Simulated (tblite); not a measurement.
# Geometry relaxation, with input and output: C₃H₉Si (charge +1)

C₃H₉Si, charge +1, computed with GFN2-xTB geometry optimisation, gas phase (tblite 0.8.0).

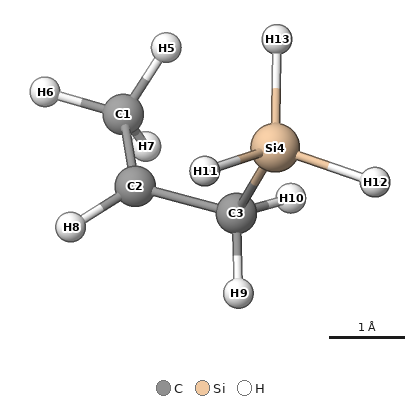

*The input geometry (ball-and-stick view, seen at a tilt; atoms are numbered from 1 in the order of the input).*

Bond lengths as drawn: C–C 1.47 to 1.51 Å, C–H 1.09 to 1.10 Å, C–Si 1.87 Å and H–Si 1.48 to 1.49 Å.

Input file
```
{"job": {"xc": "GFN2-xTB", "basis": "xTB", "kind": "relax"}, "charge": 1, "multiplicity": 1}
C     -1.932900    -0.056100    -0.120300
C     -0.712700    -0.451300     0.600100
C      0.588200    -0.673300    -0.127500
Si     1.791400     0.760700    -0.082200
H     -1.741200     0.772700    -0.798100
H     -2.711100     0.274500     0.588200
H     -2.340500    -0.895000    -0.691100
H     -0.760300    -0.688100     1.672100
H      1.071000    -1.561000     0.289500
H      0.356000    -0.911100    -1.173300
H      2.169500     1.060000     1.328500
H      3.021100     0.396600    -0.823000
H      1.197000     1.971900    -0.680600
```

The first line tells a small driver script what to run in tblite; the rest is the geometry in Å.

Launch command:
```bash
OMP_NUM_THREADS=1 python <driver script> task.json out
```

What the program printed
```
step      E/eV     max force
  0    -333.25940    4.853
  1    -333.68658    1.792
  2    -333.81084    0.759
  3    -333.86299    0.429
  4    -333.88829    0.346
  5    -333.90239    0.260
  6    -333.90995    0.218
  7    -333.91654    0.210
  8    -333.92341    0.228
  9    -333.93226    0.238
 10    -333.94152    0.246
 11    -333.94786    0.163
 12    -333.95029    0.121
 13    -333.95170    0.126
 14    -333.95383    0.105
 15    -333.95575    0.100
 16    -333.95719    0.109
 17    -333.95849    0.124
 18    -333.96061    0.167
 19    -333.96410    0.226
 20    -333.96890    0.230
 21    -333.97380    0.158
 22    -333.97754    0.152
 23    -333.98010    0.152
 24    -333.98245    0.137
 25    -333.98482    0.140
 26    -333.98711    0.117
 27    -333.98955    0.164
 28    -333.99242    0.184
 29    -333.99595    0.159
 30    -333.99985    0.134
 31    -334.00333    0.138
 32    -334.00569    0.124
 33    -334.00768    0.120
 34    -334.01045    0.152
 35    -334.01327    0.141
 36    -334.01347    0.276
 37    -334.01803    0.168
 38    -334.02016    0.112
 39    -334.02303    0.104
 40    -334.02510    0.099
 41    -334.02749    0.111
 42    -334.02929    0.112
 43    -334.03075    0.113
 44    -334.03214    0.138
 45    -334.03381    0.141
 46    -334.03603    0.134
 47    -334.03845    0.122
 48    -334.04033    0.137
 49    -334.04273    0.148
 50    -334.04485    0.104
 51    -334.04607    0.099
 52    -334.04656    0.106
 53    -334.04719    0.067
 54    -334.04785    0.060
 55    -334.04853    0.052
 56    -334.04887    0.036
 57    -334.04903    0.030
 58    -334.04918    0.031
 59    -334.04945    0.043
 60    -334.04982    0.050
 61    -334.05014    0.042
 62    -334.05033    0.034
 63    -334.05046    0.034
 64    -334.05061    0.042
 65    -334.05087    0.056
 66    -334.05125    0.060
 67    -334.05165    0.047
 68    -334.05193    0.034
 69    -334.05209    0.029
 70    -334.05222    0.037
 71    -334.05236    0.028
 72    -334.05250    0.042
 73    -334.05263    0.028
 74    -334.05272    0.024
 75    -334.05279    0.019
 76    -334.05287    0.017
 77    -334.05293    0.015
 78    -334.05296    0.016
 79    -334.05299    0.014
 80    -334.05301    0.012
 81    -334.05303    0.010
 82    -334.05304    0.008
 83    -334.05305    0.008
 84    -334.05305    0.007
 85    -334.05306    0.007
 86    -334.05307    0.005
 87    -334.05307    0.005
 88    -334.05307    0.004
 89    -334.05308    0.003
 90    -334.05308    0.002
```

Trajectory as extended XYZ (Å, eV, eV/Å), 12 frames, from step=0 to step=90
```
13
Properties=species:S:1:pos:R:3:forces:R:3 step=0 energy=-333.25940
C    -1.9329   -0.0561   -0.1203    0.3410   0.4220   1.4630
C    -0.7127   -0.4513    0.6001    1.8850  -0.6670  -1.8770
C     0.5882   -0.6733   -0.1275   -4.3200  -1.9410   1.0590
Si    1.7914    0.7607   -0.0822    2.1360   2.2220   0.4210
H    -1.7412    0.7727   -0.7981    0.1260  -0.1620  -0.3670
H    -2.7111    0.2745    0.5882    0.1920  -0.2540  -0.2250
H    -2.3405   -0.8950   -0.6911    0.1490   0.0400  -0.0770
H    -0.7603   -0.6881    1.6721    0.0910   0.2860  -0.4950
H     1.0710   -1.5610    0.2895    0.2680   0.4070   0.2950
H     0.3560   -0.9111   -1.1733    0.1420   0.4810   0.0480
H     2.1695    1.0600    1.3285   -0.3310  -0.2720  -0.3940
H     3.0211    0.3966   -0.8230   -0.4910  -0.1900   0.1010
H     1.1970    1.9719   -0.6806   -0.1880  -0.3720   0.0460
13
Properties=species:S:1:pos:R:3:forces:R:3 step=8 energy=-333.92341
C    -1.9247   -0.0314   -0.0927    0.1120  -0.0480   0.0090
C    -0.6931   -0.4999    0.5510   -0.0040   0.1020  -0.0150
C     0.4725   -0.7797   -0.1301   -0.0410   0.0690   0.0460
Si    1.8745    0.8677   -0.0534   -0.0410   0.0090   0.0370
H    -1.7281    0.7562   -0.8266   -0.0330  -0.0840   0.0890
H    -2.6924    0.2791    0.6169    0.1730   0.0040  -0.1080
H    -2.3213   -0.8716   -0.6798   -0.0470   0.0980   0.0750
H    -0.7326   -0.6553    1.6288    0.0650   0.0120  -0.1780
H     1.1259   -1.5079    0.3430    0.0180   0.1160  -0.1120
H     0.3699   -0.8603   -1.2106    0.1160  -0.0350   0.1130
H     2.1337    1.0263    1.3786   -0.0930  -0.0560  -0.1130
H     2.9844    0.3257   -0.8437   -0.2080  -0.0350   0.0870
H     1.1270    1.9516   -0.6992   -0.0180  -0.1540   0.0720
13
Properties=species:S:1:pos:R:3:forces:R:3 step=16 energy=-333.95719
C    -1.9039   -0.0191   -0.0976    0.0430  -0.0360   0.0260
C    -0.6726   -0.4921    0.5298    0.0650   0.0220   0.0070
C     0.4930   -0.7723   -0.1429    0.0170  -0.0150  -0.0220
Si    1.8275    0.8579   -0.0341    0.0020   0.0420   0.0170
H    -1.7164    0.7510   -0.8478   -0.0060  -0.0260   0.0280
H    -2.6418    0.3094    0.6288    0.0420   0.0950  -0.0330
H    -2.3427   -0.8551   -0.6535   -0.0180  -0.0110   0.0010
H    -0.6923   -0.6411    1.6043   -0.0120  -0.0080  -0.0160
H     1.1723   -1.4685    0.3342   -0.0480  -0.0840  -0.0150
H     0.4238   -0.8612   -1.2211   -0.0260  -0.0630  -0.0240
H     2.0803    1.0020    1.3915   -0.0280   0.0230   0.0430
H     2.9025    0.2747   -0.8253    0.0250   0.0050  -0.0090
H     1.0658    1.9149   -0.6840   -0.0570   0.0570  -0.0010
13
Properties=species:S:1:pos:R:3:forces:R:3 step=24 energy=-333.98245
C    -1.8455    0.0182   -0.0978    0.0440   0.0000  -0.0030
C    -0.6188   -0.5024    0.4988    0.0180  -0.0120   0.0480
C     0.5148   -0.8579   -0.1889    0.0050   0.0510   0.0080
Si    1.7380    0.8833   -0.0104   -0.0400  -0.0970   0.0540
H    -1.6620    0.7146   -0.9124    0.0600   0.0040  -0.0920
H    -2.5172    0.4614    0.6305    0.0170   0.0170   0.0280
H    -2.3600   -0.8335   -0.5547   -0.0910  -0.0100   0.0060
H    -0.6191   -0.6291    1.5755   -0.0190  -0.0430   0.0130
H     1.1754   -1.5729    0.2863    0.0290   0.0490   0.0000
H     0.4547   -0.9533   -1.2668   -0.0760  -0.0050  -0.0050
H     1.9636    1.0365    1.4182   -0.0140  -0.0060   0.0670
H     2.8249    0.2926   -0.7741    0.0980   0.0630  -0.0720
H     0.9469    1.9431   -0.6220   -0.0290  -0.0100  -0.0530
13
Properties=species:S:1:pos:R:3:forces:R:3 step=32 energy=-334.00569
C    -1.7849    0.0479   -0.1040   -0.0220   0.0080  -0.0070
C    -0.5824   -0.5300    0.4868   -0.0730  -0.0960   0.0300
C     0.5244   -0.9170   -0.2231    0.0190   0.0750   0.0370
Si    1.6709    0.8733    0.0260    0.0020   0.0330  -0.0130
H    -1.5667    0.6264   -0.9992   -0.0280   0.0180  -0.0360
H    -2.3623    0.6253    0.6133    0.0210   0.0600  -0.0360
H    -2.4296   -0.7742   -0.4346   -0.0090  -0.0320   0.0530
H    -0.5839   -0.6623    1.5614   -0.0070  -0.0340   0.0520
H     1.2109   -1.6132    0.2408   -0.0160  -0.0350  -0.0350
H     0.4178   -1.0167   -1.2974    0.0940   0.0510   0.0190
H     1.8361    1.0402    1.4658    0.0210  -0.0650  -0.0340
H     2.8036    0.4030   -0.7585    0.0430  -0.0110   0.0200
H     0.8419    1.8978   -0.5952   -0.0430   0.0280  -0.0480
13
Properties=species:S:1:pos:R:3:forces:R:3 step=40 energy=-334.02510
C    -1.7611    0.0584   -0.1066   -0.0880   0.0240  -0.0190
C    -0.5836   -0.5621    0.4917   -0.0300  -0.0200  -0.0410
C     0.5323   -0.9240   -0.2177    0.0690   0.0670  -0.0230
Si    1.6402    0.8830    0.0196    0.0540   0.0600   0.0410
H    -1.5393    0.5465   -1.0549   -0.0310  -0.0610   0.0010
H    -2.2666    0.7436    0.5732    0.0470  -0.0320  -0.0120
H    -2.4847   -0.7389   -0.3259    0.0450   0.0490   0.0670
H    -0.6016   -0.7267    1.5637   -0.0390  -0.0470  -0.0320
H     1.2222   -1.6349    0.2133   -0.0010  -0.0330   0.0710
H     0.4537   -0.9805   -1.2957   -0.0360   0.0040  -0.0500
H     1.7907    0.9935    1.4689    0.0130   0.0300  -0.0750
H     2.8221    0.4677   -0.7319   -0.0720  -0.0020   0.0320
H     0.7711    1.8749   -0.6154    0.0690  -0.0410   0.0380
13
Properties=species:S:1:pos:R:3:forces:R:3 step=49 energy=-334.04273
C    -1.7525    0.0602   -0.1188   -0.1480  -0.0070   0.0060
C    -0.5912   -0.5953    0.4598   -0.0040   0.0440   0.0220
C     0.5516   -0.9111   -0.2273    0.0100  -0.0160   0.0050
Si    1.6328    0.8949    0.0348    0.0600   0.0710   0.0220
H    -1.5781    0.4419   -1.1224   -0.0190  -0.0210   0.0260
H    -2.1509    0.8354    0.5395    0.0280  -0.0340  -0.0670
H    -2.5418   -0.6995   -0.1749   -0.0510   0.0550  -0.0110
H    -0.6516   -0.8308    1.5156    0.0120  -0.0070   0.0380
H     1.2130   -1.6367    0.2216    0.1020  -0.0510  -0.0280
H     0.4996   -0.9425   -1.3084   -0.0020  -0.0090  -0.0290
H     1.7863    1.0196    1.4815   -0.0130   0.0100  -0.0530
H     2.8184    0.4855   -0.7117   -0.0340   0.0030   0.0230
H     0.7601    1.8790   -0.6069    0.0590  -0.0390   0.0460
13
Properties=species:S:1:pos:R:3:forces:R:3 step=57 energy=-334.04903
C    -1.7635    0.0470   -0.1238   -0.0150  -0.0070  -0.0010
C    -0.5976   -0.6148    0.4497   -0.0060   0.0090   0.0030
C     0.5573   -0.9112   -0.2290   -0.0170   0.0100  -0.0150
Si    1.6438    0.9036    0.0471   -0.0040   0.0020  -0.0010
H    -1.6090    0.3825   -1.1463    0.0080  -0.0260   0.0020
H    -2.0997    0.8722    0.5072    0.0240  -0.0090  -0.0050
H    -2.5981   -0.6624   -0.1135    0.0150  -0.0100   0.0040
H    -0.6648   -0.8678    1.5023    0.0100   0.0180   0.0110
H     1.2349   -1.6347    0.2064   -0.0210   0.0210  -0.0030
H     0.5140   -0.9285   -1.3117   -0.0090   0.0030  -0.0160
H     1.7842    1.0398    1.4915    0.0010  -0.0150  -0.0040
H     2.8233    0.4922   -0.7040    0.0060  -0.0050   0.0200
H     0.7707    1.8825   -0.5936    0.0080   0.0090   0.0060
13
Properties=species:S:1:pos:R:3:forces:R:3 step=65 energy=-334.05087
C    -1.7636    0.0398   -0.1249   -0.0230  -0.0070  -0.0180
C    -0.5939   -0.6137    0.4479   -0.0020   0.0000  -0.0050
C     0.5547   -0.9086   -0.2419   -0.0150  -0.0180  -0.0040
Si    1.6368    0.9048    0.0513    0.0070   0.0130   0.0160
H    -1.6132    0.3443   -1.1576   -0.0220  -0.0020  -0.0010
H    -2.0738    0.8872    0.4893   -0.0180  -0.0040  -0.0110
H    -2.6089   -0.6572   -0.0870    0.0480   0.0180   0.0230
H    -0.6480   -0.8531    1.5044    0.0050   0.0050   0.0000
H     1.2351   -1.6301    0.1923    0.0020   0.0160  -0.0230
H     0.5004   -0.9284   -1.3252    0.0070   0.0030   0.0290
H     1.7722    1.0292    1.4976   -0.0090  -0.0100  -0.0040
H     2.8265    0.4905   -0.6814   -0.0010   0.0010  -0.0040
H     0.7712    1.8959   -0.5826    0.0200  -0.0150   0.0040
13
Properties=species:S:1:pos:R:3:forces:R:3 step=73 energy=-334.05263
C    -1.7733    0.0307   -0.1280    0.0090  -0.0190  -0.0110
C    -0.5923   -0.6052    0.4416   -0.0010   0.0040   0.0020
C     0.5523   -0.8978   -0.2546    0.0020  -0.0050  -0.0070
Si    1.6464    0.9056    0.0639    0.0050   0.0040   0.0060
H    -1.6538    0.2859   -1.1772   -0.0020   0.0180  -0.0160
H    -2.0663    0.9070    0.4526   -0.0040   0.0060   0.0090
H    -2.6148   -0.6613   -0.0283   -0.0230  -0.0130   0.0090
H    -0.6394   -0.8382    1.4997    0.0140   0.0090   0.0100
H     1.2409   -1.6175    0.1684   -0.0130  -0.0020   0.0070
H     0.4914   -0.9125   -1.3365    0.0100   0.0050  -0.0040
H     1.7648    1.0103    1.5135   -0.0050  -0.0010  -0.0090
H     2.8389    0.4824   -0.6597   -0.0020   0.0080  -0.0020
H     0.8007    1.9111   -0.5731    0.0110  -0.0140   0.0060
13
Properties=species:S:1:pos:R:3:forces:R:3 step=81 energy=-334.05303
C    -1.7792    0.0274   -0.1286    0.0020   0.0000   0.0000
C    -0.5928   -0.5986    0.4405   -0.0040   0.0030  -0.0010
C     0.5512   -0.8936   -0.2562   -0.0020  -0.0010   0.0010
Si    1.6544    0.9026    0.0652    0.0000   0.0040   0.0000
H    -1.6627    0.2888   -1.1769   -0.0010   0.0000  -0.0060
H    -2.0818    0.8985    0.4551   -0.0030   0.0060   0.0070
H    -2.6144   -0.6736   -0.0302   -0.0030  -0.0040  -0.0010
H    -0.6330   -0.8227    1.5011    0.0010  -0.0020  -0.0020
H     1.2351   -1.6159    0.1702    0.0020   0.0030  -0.0030
H     0.4924   -0.9082   -1.3384    0.0000  -0.0080   0.0040
H     1.7672    1.0047    1.5151    0.0020  -0.0010  -0.0040
H     2.8449    0.4803   -0.6615    0.0040   0.0010   0.0030
H     0.8143    1.9109   -0.5731    0.0000   0.0000   0.0030
13
Properties=species:S:1:pos:R:3:forces:R:3 step=90 energy=-334.05308
C    -1.7813    0.0274   -0.1284    0.0000  -0.0010   0.0000
C    -0.5937   -0.5966    0.4406   -0.0010   0.0000  -0.0010
C     0.5504   -0.8925   -0.2558   -0.0010   0.0000   0.0010
Si    1.6570    0.9023    0.0638    0.0000   0.0010   0.0010
H    -1.6645    0.2929   -1.1758    0.0020   0.0000   0.0000
H    -2.0891    0.8945    0.4587    0.0000   0.0000   0.0000
H    -2.6133   -0.6783   -0.0351    0.0000   0.0000   0.0010
H    -0.6333   -0.8194    1.5015    0.0000   0.0010  -0.0020
H     1.2346   -1.6138    0.1718    0.0000   0.0010  -0.0010
H     0.4913   -0.9107   -1.3378    0.0000  -0.0010   0.0020
H     1.7716    1.0034    1.5135    0.0000  -0.0010  -0.0010
H     2.8482    0.4793   -0.6615   -0.0010   0.0000   0.0000
H     0.8176    1.9119   -0.5732    0.0000   0.0000   0.0010
```

Summary

| quantity | value |
| --- | --- |
| outcome | converged |
| total energy | −334.0531 eV |
| hardware | 1 CPU thread, shared host |
| peak memory | 0.18 GiB |

Cost: the GFN2-xTB geometry optimisation behind this (13 atoms in its input) took 0.3 s of wall time on one thread of Arm Neoverse V2. The machine was shared with other jobs, which can slow a run.
